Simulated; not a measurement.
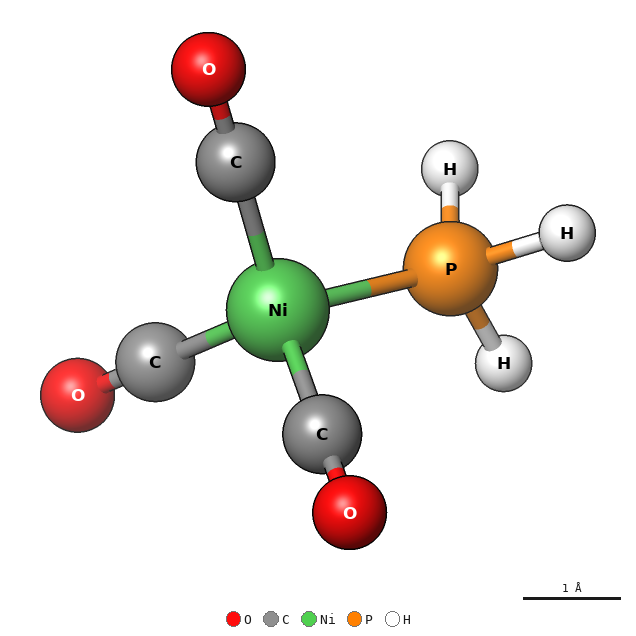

The picture shows the input geometry.

Input:

```yaml
crystal:
  periodic: [false, false, false]
  atoms:
    - {symbol: O, position_ang: [1.456829, -0.216948, 2.813349]}
    - {symbol: C, position_ang: [0.768852, -0.071472, 1.921021]}
    - {symbol: Ni, position_ang: [-0.328757, 0.162817, 0.512168]}
    - {symbol: P, position_ang: [0.824310, -0.407678, -1.284378]}
    - {symbol: C, position_ang: [-0.800154, 1.887663, 0.294847]}
    - {symbol: O, position_ang: [-1.101513, 2.975178, 0.163654]}
    - {symbol: C, position_ang: [-1.759009, -0.930401, 0.573340]}
    - {symbol: O, position_ang: [-2.663085, -1.616982, 0.617749]}
    - {symbol: H, position_ang: [0.270527, -0.255663, -2.575701]}
    - {symbol: H, position_ang: [1.269999, -1.736905, -1.462804]}
    - {symbol: H, position_ang: [2.061992, 0.210392, -1.573246]}
basis:
  gaussian: {orbitals: def2-SVP}
hamiltonian: {xc: {name: PBE}}
md: {timestep: 1 fs, n_steps: 20, ensemble: nve, temperature: 1500, initial_velocities: maxwell_boltzmann, seed: 224}
```

It was started with:

```sh
dft run in.yaml --threads 2 --pin off --events-out ev --progress --plain --max-ram 20480MiB --backend cpu
```

Output (its end):

```
mean field -59598.91466945 eV, -2190.2197165070 hartree, gradient 1.4e-5 eV, S^2 0.000000; 1 other end points of the search recorded, 0 dependent functions left out
the calculation of the forces begins
reference -59598.91471146 eV, -2190.2197180510 hartree; 44, 44 occupied and 104, 104 virtual orbitals, 1676 factors
md step    20: t =    20.00 fs  T =   701.7 K  F+E_penalty+E_count = -59598.91466945 eV  E_kin = 0.816330 eV  conserved = -59598.09833926 eV  (40 SCF iters)
Total energy: -59598.91471146 eV, -2190.2197180510 hartree
Atom 0 at     1.466621    -0.377624     2.760413 Å, force     1.614095    -0.372409     1.882721 eV/Å
Atom 1 at     1.022378    -0.035298     1.769321 Å, force    -1.852280    -0.151715    -0.912401 eV/Å
Atom 2 at    -0.321812     0.199960     0.603887 Å, force    -0.247220    -1.494629    -0.633108 eV/Å
Atom 3 at     0.889225    -0.345756    -1.283286 Å, force    -0.261307    -2.230809    -0.132388 eV/Å
Atom 4 at    -0.901974     1.803271     0.409510 Å, force    -0.131449     1.939243    -1.178054 eV/Å
Atom 5 at    -1.182180     2.823331    -0.076827 Å, force    -0.200481    -0.009384     0.534469 eV/Å
Atom 6 at    -1.854313    -0.869631     0.672134 Å, force    -0.008874    -1.211775    -0.186122 eV/Å
Atom 7 at    -2.799628    -1.551559     0.522778 Å, force     1.248906     1.277850     0.279206 eV/Å
Atom 8 at     0.402342    -0.756845    -2.588148 Å, force    -0.111345     0.703814     0.079059 eV/Å
Atom 9 at     1.444544    -1.840527    -1.260840 Å, force    -0.029010     2.224610     0.251687 eV/Å
Atom 10 at     1.976628     0.522111    -1.708251 Å, force    -0.021036    -0.674796     0.014931 eV/Å
Dipole moment:     0.423948    -0.148814    -0.462295 e Å
```

The run converged.

Time and hardware: the run behind this (11 atoms in its input) took 89 s on 2 threads (processor not recorded). The program was a development build.
